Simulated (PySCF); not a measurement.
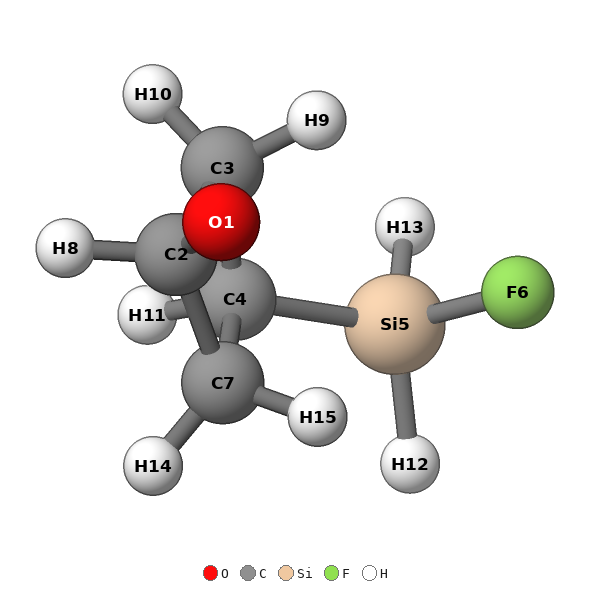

Charge 0, doublet. The geometry was computed by an optimisation with GFN2-xTB. No frequency run is at hand to confirm it as a minimum. Level of theory: UKS B3LYP, pcH-1 on C F H O Si, non-relativistic (PySCF 2.14.0).

Give the isotropic hyperfine couplings (Fermi-contact term alone) of O1, C2, C3, C4, Si5, F6, C7, H8, H9, H10, H11, H12, H13, H14, H15.

```
atom  isotope  a_iso (MHz)
  O1      17O        −44.5
  C2      13C        −47.7
  C3      13C         68.2
  C4      13C         −1.0
 Si5     29Si        −10.4
  F6      19F          1.6
  C7      13C         −6.6
  H8       1H        290.1
  H9       1H         −7.5
 H10       1H         −9.4
 H11       1H          1.6
 H12       1H          4.2
 H13       1H          0.2
 H14       1H          4.1
 H15       1H         −1.6
```

The run warned: orbitally degenerate or nearly so: second-order g, spin-orbit hyperfine and D do not apply.

The geometry is semi-empirical. Around Si such bond lengths and angles can be off by a tenth of an ångström or more and by several degrees, and values that hang on the shape move with them.

The PySCF run behind this (15 atoms in its input) needed 77 s of wall time on one thread of Arm Neoverse V1, with a peak memory of 0.98 GiB. The host was shared with other jobs.
